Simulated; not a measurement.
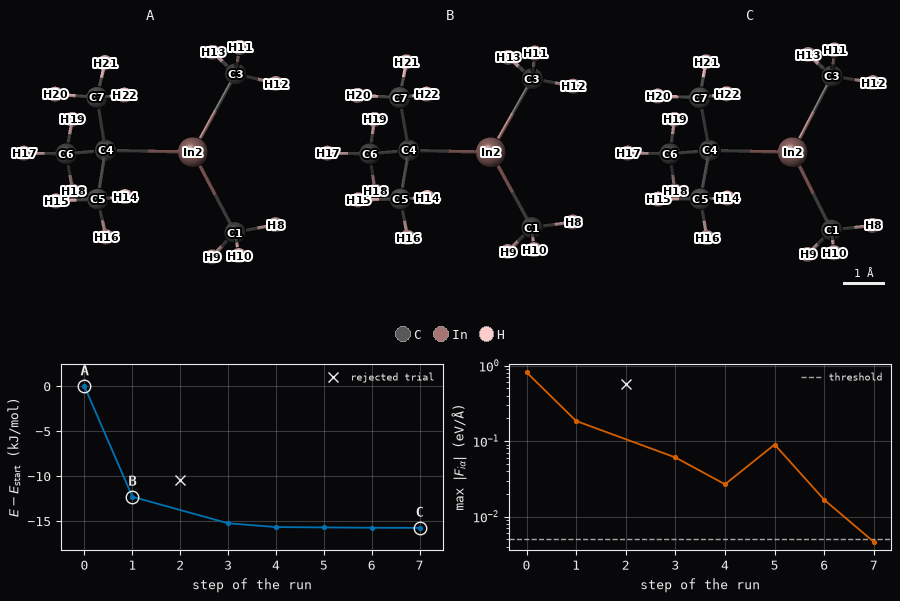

Frames of a relaxation of C$_{6}$H$_{15}$In, marked on the history of the run. Style: ball-and-stick. Shown at a tilt.

The start comes from GFN2-xTB.

Theory: RKS PBE0-D4/def2-TZVP. Set-up: force threshold 0.005 eV/Å; at most 150 steps.

Describe the path.

Answer. Over 6 accepted moves (7 points after the start) the energy falls by 15.7 kJ/mol. Largest force component: 0.82 eV/Å at the start, 0.0046 eV/Å at the end. The line search rejected the trial step at point 2 of the run, counted from 0. H11 moves most after the best rigid fit: 0.15 Å. By element the largest moves are H 0.15 Å, C 0.11 Å, In 0.02 Å. Some distances before and after: In2–C4 2.305 → 2.204 Å, C1–In2 2.262 → 2.166 Å, C5–H15 1.094 → 1.101 Å. Bond angles that change, for instance: In2–C3–H12 109.0° → 111.8°, C1–In2–C3 119.3° → 121.9°. From step 0 to 1: H atoms move most (0.19 Å), energy −12.3 kJ/mol. From step 1 to 7: H12 moves most (0.09 Å), energy −3.46 kJ/mol.

| step | E − E(0), kJ/mol | largest force component, eV/Å | note |
| --- | --- | --- | --- |
| 0 | 0.00 | 0.8187 |  |
| 1 | -12.27 | 0.1853 |  |
| 2 | -10.44 | 0.5786 | rejected |
| 3 | -15.22 | 0.0608 |  |
| 4 | -15.64 | 0.0268 |  |
| 5 | -15.68 | 0.0902 |  |
| 6 | -15.71 | 0.0167 |  |
| 7 | -15.72 | 0.0046 |  |

The PBE0-D4/def2-TZVP relaxation behind this (22 atoms in its input) needed 18 s of wall time on one NVIDIA H100 GPU, with 2 threads (processor not recorded). The command was `dft run in.yaml --threads 2 --pin off --events-out ev --progress --plain --max-ram 20480MiB --backend cuda --devices 0, --max-vram 18GiB`. The GPU was shared, so the time is rough. The program was a development build.
